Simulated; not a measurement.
# Br on Fe(100): change of the work function, part 2 of 7

Aim: the work function of Fe(100) at several coverages of Br (hollow site), and the dipole that each adsorbate carries.

Plane-wave DFT, PBE, built-in PAW (the session's first sound run).

So far: The starting structure; The clean slab.

## (2) The clean slab (continued)

Running mean over 1.435 Å of the planar mean; the ramp of the sawtooth is left out. The electron's electrostatic potential energy less the Fermi level by z:

| z (Å) | electron's electrostatic potential energy less the Fermi level (eV) |
| --- | --- |
| 3 | 3.83 |
| 4 | 3.83 |
| 5 | 3.83 |
| 6 | 3.79 |
| 7 | 3.41 |
| 8 | -0.871 |
| 9 | -9.01 |
| 10 | -9.60 |
| 11 | -9.71 |
| 12 | -9.56 |
| 13 | -9.63 |
| 14 | -10.5 |
| 15 | -7.06 |
| 16 | 1.87 |
| 17 | 3.68 |
| 18 | 3.84 |
| 19 | 3.85 |
| 20 | 3.86 |

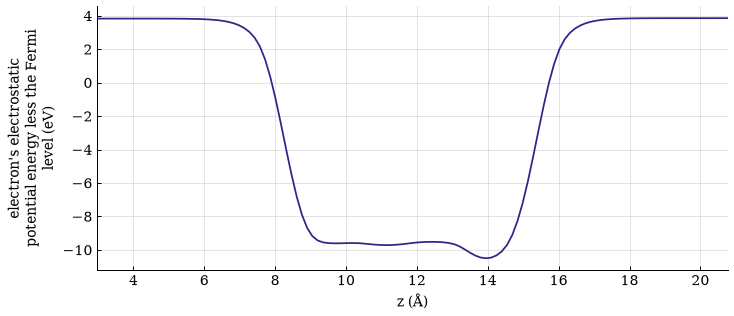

Electron's electrostatic potential energy less the Fermi level, plotted against z.

Site moment by atom:

| atom | site moment (μB) |
| --- | --- |
| Fe1 | 2.97 |
| Fe2 | 2.38 |
| Fe3 | 2.50 |
| Fe4 | 2.31 |
| Fe5 | 2.92 |

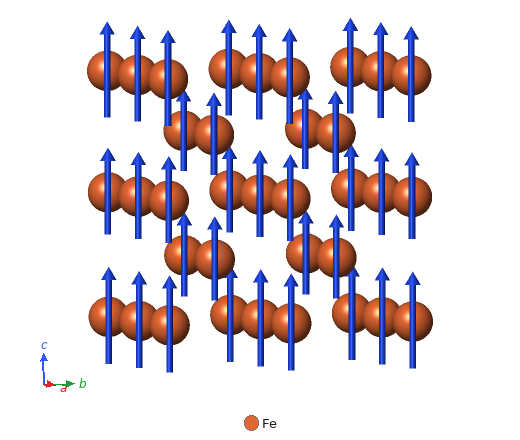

Site moment as arrows, the longest 2.97 μB. Up and down stand for the sign. Arrows give size and sign along the axis of quantisation, drawn up and down the page. 2×2×1 cells are drawn. Some periodic images of atoms are drawn too.

The relaxation took 3 steps and lowered the energy by 0.021 eV; the largest force on the free atoms ends at 0.017 eV/Å.

The work function of the upper face is 3.86 eV.

## (3) Adsorbate added, k-mesh 5×5×1, coverage 0.25 ML

System of this step: Br/Fe(100). The cell holds 21 atoms: 20 Fe and 1 Br. Cell: a = 5.740 Å, b = 5.740 Å, c = 25.333 Å, α = 90.0°, β = 90.0°, γ = 90.0°. Vacuum lies along c.

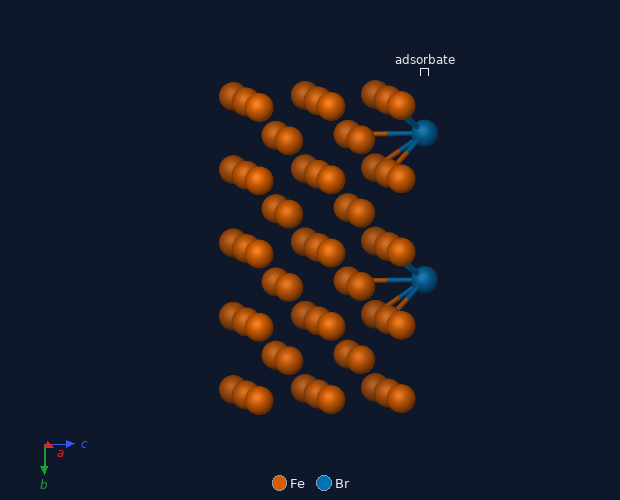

The cell of this step (iron orange, bromine blue). Bonds to atoms that aren't drawn are left out. 1×2×1 cells are drawn. Some periodic images of atoms are drawn too.

The clean slab as it ended is repeated in the plane and the adsorbate is set on one face; the cell's size fixes the coverage, and the k-mesh shrinks with it to keep the sampling density about even. Adsorbate and upper layers relax, since the dipole depends on the height.

File input.yaml:

```yaml
crystal:
  lattice:
    - [5.74, 0.0, 0.0]
    - [0.0, 5.74, 0.0]
    - [0.0, 0.0, 25.3334265449]
  atoms:
    - { symbol: Fe, position: [0.0, 0.0, 0.3552618507], spin: 2.97 }
    - { symbol: Fe, position: [0.25, 0.25, 0.4119063792], spin: 2.38 }
    - { symbol: Fe, position: [0.0, 0.0, 0.4678738623], spin: 2.5 }
    - { symbol: Fe, position: [0.25, 0.25, 0.5246654936], spin: 2.31 }
    - { symbol: Fe, position: [0.0, 0.0, 0.577716009], spin: 2.92 }
    - { symbol: Fe, position: [0.0, 0.5, 0.3552618507], spin: 2.97 }
    - { symbol: Fe, position: [0.25, 0.75, 0.4119063792], spin: 2.38 }
    - { symbol: Fe, position: [0.0, 0.5, 0.4678738623], spin: 2.5 }
    - { symbol: Fe, position: [0.25, 0.75, 0.5246654936], spin: 2.31 }
    - { symbol: Fe, position: [0.0, 0.5, 0.577716009], spin: 2.92 }
    - { symbol: Fe, position: [0.5, 0.0, 0.3552618507], spin: 2.97 }
    - { symbol: Fe, position: [0.75, 0.25, 0.4119063792], spin: 2.38 }
    - { symbol: Fe, position: [0.5, 0.0, 0.4678738623], spin: 2.5 }
    - { symbol: Fe, position: [0.75, 0.25, 0.5246654936], spin: 2.31 }
    - { symbol: Fe, position: [0.5, 0.0, 0.577716009], spin: 2.92 }
    - { symbol: Fe, position: [0.5, 0.5, 0.3552618507], spin: 2.97 }
    - { symbol: Fe, position: [0.75, 0.75, 0.4119063792], spin: 2.38 }
    - { symbol: Fe, position: [0.5, 0.5, 0.4678738623], spin: 2.5 }
    - { symbol: Fe, position: [0.75, 0.75, 0.5246654936], spin: 2.31 }
    - { symbol: Fe, position: [0.5, 0.5, 0.577716009], spin: 2.92 }
    - { symbol: Br, position: [0.25, 0.25, 0.6447381493] }
magnetization:
  spin_polarized: true
kpoints:
  mp_grid: { grid: [5, 5, 1] }
hamiltonian:
  xc: pbe
scf:
  occupations: { method: fermi_dirac, width: 0.1 }
  convergence: { dr2_threshold: 1.0e-08 }
efield:
  axis: 3
  dipole_correction: true
  ramp_position: 0.97
  ramp_width: 0.06
relax:
  f_tol: 0.02
  max_steps: 60
  constraints: [{ sites: [0, 1, 5, 6, 10, 11, 15, 16] }]
output:
  bader: true
  dos: { projected: true, e_range: [-8, 4] }
  write_potential: true
  write_density: true
  volumetric_format: npy
  elf: true
```

On the command line:

```bash
$ dft run input.yaml --threads 4 --pin off --max-ram 12288MiB --backend cpu --events-out ev --progress --plain --runs-dir out
```

Numbers of over 12 decimals in the logs are rounded to 6 here.

The log of the run:

```text
[...]
Crystal: 21 atoms, lattice volume = 834.676 Å³
Basis set: ecut = 420 eV, 16377 PW (Γ), exchange–correlation on 80×80×360 points (8 copies of the dense FFT grid, shifted against one another)
Bands: 228, of which v1, the nominal top of the filled ones, is band 164 counted from 1 (163 counted from 0)
Symmetry: 8 space group operations
k-points: 6 of 25
[...]
Starting moments: Σ|m| = 52.32 μB on 20 of 21 sites
[...]
SCF iter   1: F=—  HF=-92382.582820 eV  |F-HF|=—  |Δ(HF+E_count)|=         —  Δρ=3.88e-2 (↑1.34e-2 ↓3.88e-2)  dr2=6.45e1  dr2_m=2.91e0  M=51.410 μB ∫|m|=51.999 μB  β_m=1.00  ethr=3.10e-3  p=-0.000 e·Å  D=-5.61e-7 V/Å  ΔV_dip=0.00 eV  dr2_dipole=2.02e-1  V_vac-E_F(+/−)=7.26/7.26 eV  ⟨swp⟩=9.6  Hψ=14274  notcnv=0  defer=200
[...]
SCF iter  15: F=-92384.834729 eV  HF=-92384.834729 eV  |F-HF|=1.35e-9  |Δ(HF+E_count)|=   1.75e-9  Δρ=4.50e-7 (↑4.50e-7 ↓3.37e-7)  dr2=4.72e-9  dr2_m=1.97e-10  M=52.393 μB ∫|m|=54.684 μB  ethr=2.46e-12  p=-0.045 e·Å  D=-9.70e-3 V/Å  ΔV_dip=0.25 eV  dr2_dipole=5.86e-12  V_vac-E_F(+/−)=4.11/3.86 eV  ⟨swp⟩=15.9  Hψ=20965  notcnv=0
SCF 1 converged in 15 iterations: F = -92384.834729 eV  dr2 = 4.72e-9
[...]
relax step   1: F+E_penalty+E_count = -92384.83472900 eV  Δ(F+E_penalty+E_count) = +0.000e0 eV  max|allowed force component| = 7.266e-1 eV/Å  Δτ_max = 0.0000 Å  (15 SCF iters, accepted)
[...]
SCF iter  13: F=-92384.886770 eV  HF=-92384.886770 eV  |F-HF|=4.82e-9  |Δ(HF+E_count)|=   3.36e-9  Δρ=2.25e-7 (↑2.25e-7 ↓1.95e-7)  dr2=4.95e-9  dr2_m=6.44e-11  M=52.549 μB ∫|m|=54.848 μB  ethr=2.21e-12  p=-0.064 e·Å  D=-1.39e-2 V/Å  ΔV_dip=0.35 eV  dr2_dipole=1.39e-9  V_vac-E_F(+/−)=4.22/3.87 eV  ⟨swp⟩=12.5  Hψ=17917  notcnv=0
SCF 2 converged in 13 iterations: F = -92384.886770 eV  dr2 = 4.95e-9
[...]
relax step   2: F+E_penalty+E_count = -92384.88677014 eV  Δ(F+E_penalty+E_count) = -5.204e-2 eV  max|allowed force component| = 4.243e-1 eV/Å  Δτ_max = 0.0919 Å  (13 SCF iters, accepted)
SCF iter   1: F=—  HF=-92384.901410 eV  |F-HF|=—  |Δ(HF+E_count)|=         —  Δρ=2.32e-3 (↑1.70e-3 ↓2.32e-3)  dr2=4.80e-2  dr2_m=2.43e-2  M=52.683 μB ∫|m|=55.000 μB  β_m=1.00  ethr=2.23e-4  p=-0.064 e·Å  D=-1.39e-2 V/Å  ΔV_dip=0.35 eV  dr2_dipole=1.08e-2  V_vac-E_F(+/−)=4.23/3.88 eV  ⟨swp⟩=4.6  Hψ=6276  notcnv=0  defer=285
[...]
SCF iter  13: F=-92384.909585 eV  HF=-92384.909585 eV  |F-HF|=2.88e-9  |Δ(HF+E_count)|=   2.72e-9  Δρ=2.82e-7 (↑1.54e-7 ↓2.82e-7)  dr2=3.19e-9  dr2_m=8.47e-11  M=52.722 μB ∫|m|=55.048 μB  ethr=1.00e-12  p=-0.082 e·Å  D=-1.78e-2 V/Å  ΔV_dip=0.45 eV  dr2_dipole=6.47e-10  V_vac-E_F(+/−)=4.32/3.87 eV  ⟨swp⟩=11.2  Hψ=15838  notcnv=0
SCF 3 converged in 13 iterations: F = -92384.909585 eV  dr2 = 3.19e-9
[...]
relax step   3: F+E_penalty+E_count = -92384.90958476 eV  Δ(F+E_penalty+E_count) = -2.281e-2 eV  max|allowed force component| = 6.034e-2 eV/Å  Δτ_max = 0.1093 Å  (13 SCF iters, accepted)
[...]
relax step   4: F+E_penalty+E_count = -92384.90968670 eV  Δ(F+E_penalty+E_count) = -1.019e-4 eV  max|allowed force component| = 3.781e-2 eV/Å  Δτ_max = 0.0184 Å  (12 SCF iters, accepted)
SCF iter   1: F=—  HF=-92384.910303 eV  |F-HF|=—  |Δ(HF+E_count)|=         —  Δρ=6.51e-4 (↑3.38e-4 ↓6.51e-4)  dr2=1.82e-3  dr2_m=1.53e-3  M=52.680 μB ∫|m|=55.011 μB  β_m=1.00  ethr=7.67e-6  p=-0.074 e·Å  D=-1.60e-2 V/Å  ΔV_dip=0.41 eV  dr2_dipole=1.05e-5  V_vac-E_F(+/−)=4.28/3.87 eV  ⟨swp⟩=2.8  Hψ=5372  notcnv=0  defer=283
[...]
SCF iter  10: F=-92384.910623 eV  HF=-92384.910623 eV  |F-HF|=9.09e-9  |Δ(HF+E_count)|=   1.35e-8  Δρ=4.44e-7 (↑2.89e-7 ↓4.44e-7)  dr2=2.02e-9  dr2_m=5.49e-10  M=52.685 μB ∫|m|=55.014 μB  ethr=1.18e-12  p=-0.077 e·Å  D=-1.67e-2 V/Å  ΔV_dip=0.42 eV  dr2_dipole=1.68e-12  V_vac-E_F(+/−)=4.29/3.87 eV  ⟨swp⟩=9.7  Hψ=17501  notcnv=0
SCF 5 converged in 10 iterations: F = -92384.910623 eV  dr2 = 2.02e-9
relax step   5: F+E_penalty+E_count = -92384.91062341 eV  Δ(F+E_penalty+E_count) = -9.367e-4 eV  max|allowed force component| = 3.692e-3 eV/Å  Δτ_max = 0.0099 Å  (10 SCF iters, accepted)
NSCF: frozen V_eff on 6 k-points
[...]
SCF converged after 10 iterations
Magnetization: 52.6846 μB (189.8423 up, 137.1577 down)
Absolute magnetization: 55.0155 μB (∫|ρ↑−ρ↓|, with the PAW one-centre terms)
[...]
Per-site moments (μB) at R_I (Å): [(2.970172, 1.025266), (2.440510, 1.025266), (2.449386, 1.012421), (2.421092, 1.012421), (2.901798, 1.013093), (2.970172, 1.025266), (2.390000, 1.023880), (2.449386, 1.012421), (2.397435, 1.013093), (2.901798, 1.013093), (2.970172, 1.025266), (2.390000, 1.023880), (2.449386, 1.012421), (2.397435, 1.013093), (2.901798, 1.013093), (2.970172, 1.025266), (2.389077, 1.017841), (2.449386, 1.012421), (2.192124, 1.017349), (2.901798, 1.013093), (0.062687, 1.121647)]
Free energy (F): -92384.910623 eV
[...]
Internal energy: -92384.165899 eV  (E = F + TS)
E sigma→0 (E₀):  -92384.538261 eV
Entropy (-TS):   -0.744725 eV (-35.463 meV/atom)
Fermi energy:    2.564489 eV
Dipole field:    D = -0.016719 V/Å  (p = -0.077120 e·Å, saw-weighted, corrected)
Work function:   Φ+ = 4.2921 eV   Φ− = 3.8686 eV
[...]
--- Forces (eV/Å), atoms counted from 1 ---
  atom   1  Fe     0.01070386     0.01070386     0.44646384
  atom   2  Fe    -0.00000000     0.00000000    -0.43497079
  atom   3  Fe    -0.00043868    -0.00043868    -0.00133094
  atom   4  Fe    -0.00000000     0.00000000     0.00093794
  atom   5  Fe    -0.00031296    -0.00031296     0.00043235
  atom   6  Fe     0.01070386    -0.01070386     0.44646384
  atom   7  Fe     0.00000000     0.00000000    -0.45344764
  atom   8  Fe    -0.00043868     0.00043868    -0.00133094
  atom   9  Fe     0.00000000     0.00000000     0.00051358
  atom  10  Fe    -0.00031296     0.00031296     0.00043235
  atom  11  Fe    -0.01070386     0.01070386     0.44646384
  atom  12  Fe     0.00000000     0.00000000    -0.45344764
  atom  13  Fe     0.00043868    -0.00043868    -0.00133094
  atom  14  Fe     0.00000000     0.00000000     0.00051358
  atom  15  Fe     0.00031296    -0.00031296     0.00043235
  atom  16  Fe    -0.01070386    -0.01070386     0.44646384
  atom  17  Fe    -0.00000000     0.00000000    -0.43860463
  atom  18  Fe     0.00043868     0.00043868    -0.00133094
  atom  19  Fe     0.00000000     0.00000000    -0.00369238
  atom  20  Fe     0.00031296     0.00031296     0.00043235
  atom  21  Br    -0.00000000     0.00000000    -0.00007968
  max |Σ_I F_I| component: 1.67e-5 eV/Å
--- Band table (eV; the first three rows and the last of 12) ---
  k-point 0 ↑: bands = [... 160 lower, 1.2035, 1.2631, 1.2958, 1.3130, 1.3130, 1.4081, 1.4658, 1.4962, ... 60 higher]
  k-point 1 ↑: bands = [... 160 lower, 1.2576, 1.2637, 1.2928, 1.2987, 1.3767, 1.3948, 1.4463, 1.4572, ... 60 higher]
  k-point 2 ↑: bands = [... 160 lower, 1.1777, 1.2227, 1.2586, 1.2921, 1.3023, 1.3153, 1.3288, 1.3871, ... 60 higher]
  k-point 5 ↓: bands = [... 160 lower, 3.9669, 3.9681, 3.9951, 4.0135, 4.0600, 4.0785, 4.1006, 4.1339, ... 60 higher]
--- Relaxed structure (5 steps of the walk, 5 accepted, 0 SCFs on fresh bases) ---
  F+E_penalty+E_count = -92384.91062341 eV   max|allowed force component| = 3.692e-3 eV/Å
  atoms:
    - { symbol: Fe, position: [0.0, 0.0, 0.3552618507] }
    - { symbol: Fe, position: [0.25, 0.25, 0.411906] }
    - { symbol: Fe, position: [-0.00219939, -0.00219939, 0.468316] }
    - { symbol: Fe, position: [0.25, 0.25, 0.521753] }
    - { symbol: Fe, position: [0.0042266, 0.0042266, 0.579265] }
    - { symbol: Fe, position: [0.0, 0.5, 0.3552618507] }
    - { symbol: Fe, position: [0.25, 0.750000, 0.411906] }
    - { symbol: Fe, position: [-0.00219939, 0.502199, 0.468316] }
    - { symbol: Fe, position: [0.25, 0.750000, 0.524680] }
    - { symbol: Fe, position: [0.0042266, 0.495773, 0.579265] }
    - { symbol: Fe, position: [0.5, 0.0, 0.3552618507] }
    - { symbol: Fe, position: [0.750000, 0.25, 0.411906] }
    - { symbol: Fe, position: [0.502199, -0.00219939, 0.468316] }
    - { symbol: Fe, position: [0.750000, 0.25, 0.524680] }
    - { symbol: Fe, position: [0.495773, 0.0042266, 0.579265] }
    - { symbol: Fe, position: [0.5, 0.5, 0.3552618507] }
    - { symbol: Fe, position: [0.750000, 0.750000, 0.411906] }
    - { symbol: Fe, position: [0.502199, 0.502199, 0.468316] }
    - { symbol: Fe, position: [0.750000, 0.750000, 0.525958] }
    - { symbol: Fe, position: [0.495773, 0.495773, 0.579265] }
    - { symbol: Br, position: [0.25, 0.25, 0.652194] }
--- Bader charges: 21 sites ---
  site symbol  charge [e]  shift [e]    m [muB]
     0     Fe      0.0544     0.0001     3.1096
     1     Fe     -0.0551     0.0001     2.3807
     2     Fe      0.0218     0.0001     2.4090
     3     Fe     -0.0148     0.0001     2.3702
     4     Fe      0.1879     0.0002     2.9779
     5     Fe      0.0544     0.0001     3.1096
     6     Fe     -0.0651     0.0001     2.3317
     7     Fe      0.0218     0.0001     2.4090
     8     Fe     -0.0651     0.0000     2.3400
     9     Fe      0.1879     0.0002     2.9779
    10     Fe      0.0544     0.0001     3.1096
    11     Fe     -0.0651     0.0001     2.3317
    12     Fe      0.0218     0.0001     2.4090
    13     Fe     -0.0651     0.0000     2.3400
    14     Fe      0.1879     0.0002     2.9779
    15     Fe      0.0544     0.0001     3.1096
    16     Fe     -0.0675     0.0000     2.3306
    17     Fe      0.0218     0.0001     2.4090
    18     Fe     -0.0906     0.0002     2.1410
    19     Fe      0.1879     0.0002     2.9779
    20     Br     -0.5679     0.0008     0.1323
  estimated error of the sums over rays = 4.7e-4 e
```

Elapsed: 5.1 min, on 4 threads of Intel Xeon 6975P-C (Granite Rapids), shared host; peak memory 5 GiB; 19 min of CPU time.

The steps of the relaxation:

| step | energy less that of the first step (eV) | largest force component (eV/Å) |
| --- | --- | --- |
| 1 | 0.0000 | 0.7266 |
| 2 | -0.0520 | 0.4243 |
| 3 | -0.0749 | 0.0603 |
| 4 | -0.0750 | 0.0378 |
| 5 | -0.0759 | 0.0037 |

The run keeps the 8 symmetry operations that it works with, so distortions that break them were not tested.

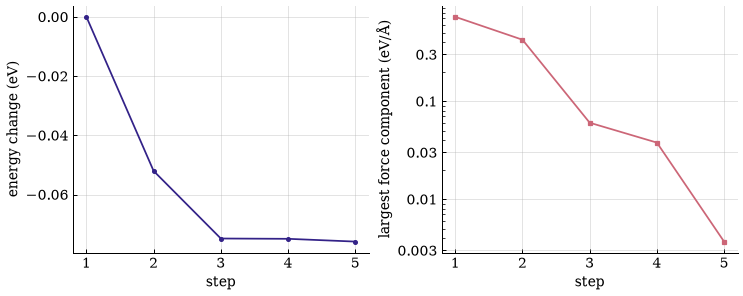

Energy and largest force along the relaxation.

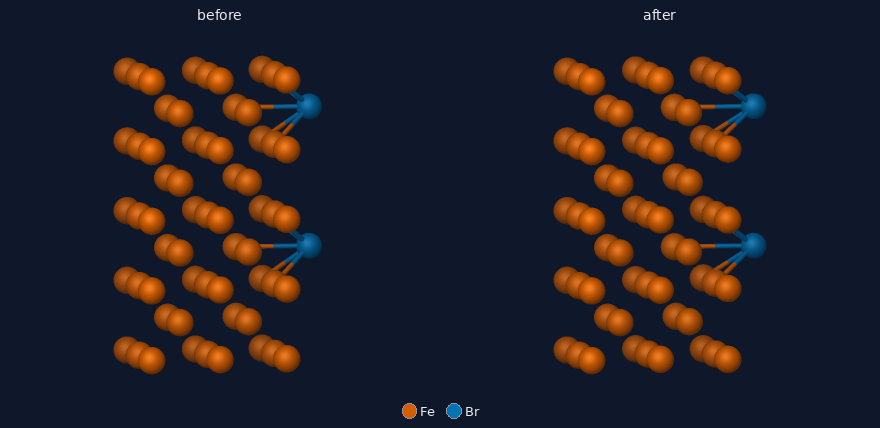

Before and after, at one scale. Bonds to atoms that aren't drawn are left out.

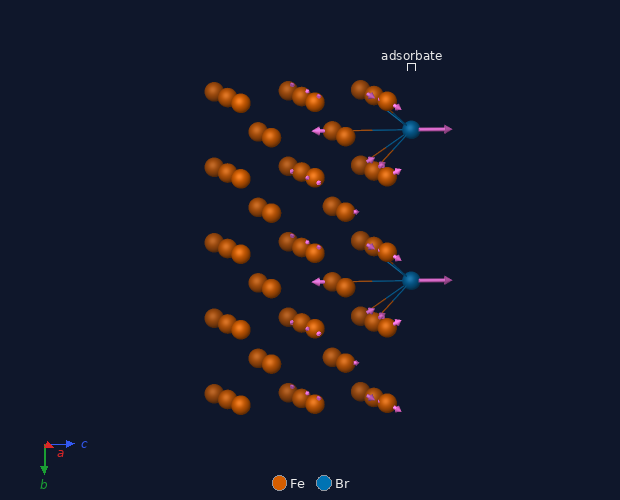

Displacements in the relaxation, exaggerated; the longest in the cell stands for 0.19 Å. Bonds to atoms that aren't drawn are left out. 1×2×1 cells are drawn. Some periodic images of atoms are drawn too.

The atoms that moved most (Å):

| atom | dx | dy | dz | length |
| --- | --- | --- | --- | --- |
| Br21 | 0.000 | 0.000 | 0.189 | 0.189 |
| Fe4 | 0.000 | 0.000 | -0.074 | 0.074 |
| Fe5 | 0.024 | 0.024 | 0.039 | 0.052 |
| Fe15 | -0.024 | 0.024 | 0.039 | 0.052 |
| Fe10 | 0.024 | -0.024 | 0.039 | 0.052 |
| Fe20 | -0.024 | -0.024 | 0.039 | 0.052 |
| Fe19 | 0.000 | 0.000 | 0.033 | 0.033 |
| Fe3 | -0.013 | -0.013 | 0.011 | 0.021 |

Final coordinates:

```xyz
21
Lattice="5.7400 0.0000 0.0000 0.0000 5.7400 0.0000 0.0000 0.0000 25.3334" Properties=species:S:1:pos:R:3
Fe    0.0000    0.0000    9.0000
Fe    1.4350    1.4350   10.4350
Fe   -0.0126   -0.0126   11.8641
Fe    1.4350    1.4350   13.2178
Fe    0.0243    0.0243   14.6748
Fe    0.0000    2.8700    9.0000
Fe    1.4350    4.3050   10.4350
Fe   -0.0126    2.8826   11.8641
Fe    1.4350    4.3050   13.2919
Fe    0.0243    2.8457   14.6748
Fe    2.8700    0.0000    9.0000
Fe    4.3050    1.4350   10.4350
Fe    2.8826   -0.0126   11.8641
Fe    4.3050    1.4350   13.2919
Fe    2.8457    0.0243   14.6748
Fe    2.8700    2.8700    9.0000
Fe    4.3050    4.3050   10.4350
Fe    2.8826    2.8826   11.8641
Fe    4.3050    4.3050   13.3243
Fe    2.8457    2.8457   14.6748
Br    1.4350    1.4350   16.5223
```

This step gave:

* energy at zero smearing: -92384.5383 eV
* total moment: 52.68 μB
* work function, upper face: 4.292 eV
* work function, lower face: 3.869 eV
* dipole along the normal: -0.07712 e·Å
* step between the vacuum levels: 0.4235 eV

Running mean over 1.435 Å of the planar mean; the ramp of the sawtooth is left out. The electron's electrostatic potential energy less the Fermi level by z:

| z (Å) | electron's electrostatic potential energy less the Fermi level (eV) |
| --- | --- |
| 4 | 3.87 |
| 5 | 3.86 |
| 6 | 3.83 |
| 7 | 3.44 |
| 8 | -0.861 |
| 9 | -9.03 |
| 10 | -9.58 |
| 11 | -9.58 |
| 12 | -9.63 |
| 13 | -9.67 |
| 14 | -10.00 |
| 15 | -7.60 |
| 16 | -1.12 |
| 17 | 0.913 |
| 18 | 3.94 |
| 19 | 4.27 |
| 20 | 4.29 |
| 21 | 4.29 |
| 22 | 4.29 |

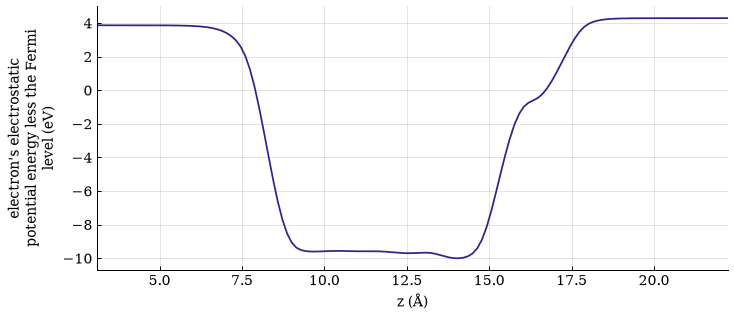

Electron's electrostatic potential energy less the Fermi level, plotted against z.

[end of part 2 of 7]

[Logs are printed without paths, hosts, clocks, repeated set-up lines and the standing remarks that a program may print on its own settings, such as how far it seeks lower states.]

[Hosts, paths, dates, database ids (printed as entryN), source tags and the programs' standing remarks are cut or masked in the printed files.]

[Maps of the electrostatic potential energy from the program leave out the sawtooth potential of an applied field or a dipole correction, so their vacuum need not be flat; planar profiles and work functions include it.]
